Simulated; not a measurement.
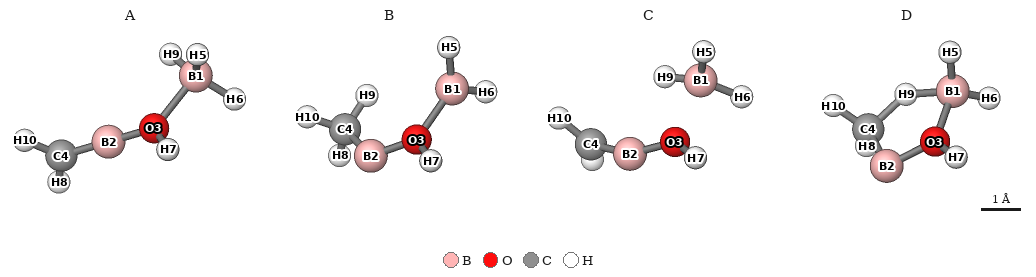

4 geometries from one relaxation of CH₆B₂O, in shuffled order. A ball-and-stick model, seen from a free direction.

It is one of the separated reactants of a reaction.

Theory: RKS PBE-D4/def2-SVP. Set-up: force threshold 0.03 eV/Å; at most 250 steps.

Q: Order the frames from highest to lowest energy.

A: B, D, C, A. They are steps 0, 8, 13, 23, at +68.4 kcal/mol, +41.5 kcal/mol, +13.3 kcal/mol relative to the last. After 19 accepted moves (23 points after the start) the energy has fallen by 68.4 kcal/mol. The largest force component goes from 4.3 to 0.026 eV/Å. The line search rejected the trial steps at points 6, 18, 21, 22 of the run. H9 moves most after the best rigid fit: 1.96 Å. By element the largest moves are H 1.96 Å, C 0.94 Å, B 0.53 Å, O 0.43 Å. Among the contacts that change: C4–H9 1.096 → 3.860 Å, B1–H9 2.613 → 1.219 Å, B1–O3 1.674 → 1.781 Å, B1–H5 1.200 → 1.223 Å. New bonds form: B1–H9 (2.61 → 1.22 Å). Bonds break: C4–H9 (1.10 → 3.86 Å). Among the angles between lasting bonds that change: O3–B2–C4 121.7° → 179.9°, O3–B1–H5 122.1° → 99.8°, B2–C4–H8 109.1° → 121.8°. Cost: 30 s on 2 threads of AMD EPYC 7R43 64-Core, with other jobs on the host.
